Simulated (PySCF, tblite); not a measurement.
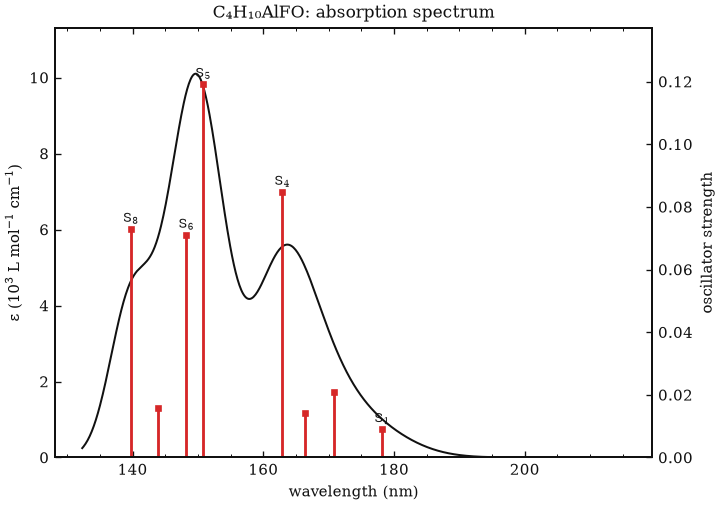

Computed absorption of C₄H₁₀AlFO, SMILES CCCC[O][AlH][F], singlet. Vertical TDDFT excitations, ωB97X-D/def2-SVPD with PySCF 2.14.0, at a GFN2-xTB geometry (a minimum by its frequencies), gas phase. Only the first 8 singlet excitations are included; each is broadened by a Gaussian of 1/e half-width 0.30 eV. Sticks give oscillator strengths (right axis).

### Does any vertical transition fall in the visible?

No singlet lies below 3.1 eV (beyond 400 nm), so at this level no vertical transition falls in the visible.

### Where is the lowest singlet, and is it bright?

S1 lies at 6.96 eV (178 nm) with f = 0.009, mainly HOMO → LUMO+1 (86 %); it is weak.

### Which of the computed transitions is the brightest, and what character does the calculation give it?

S5 at 8.22 eV (151 nm), f = 0.119, mixed, the largest part being HOMO−4 → LUMO+1 (42 %).

Note: the tight-binding geometry is rougher than a DFT one and adds to the error; one conformer of a flexible molecule; core orbitals are frozen in the response.

Wall times with 17 atoms in the input: TDDFT wB97X-D/def2-SVPD in PySCF, 88 s, on one thread of Arm Neoverse N1. Time covers all that its run computed. The hosts were shared with other jobs.
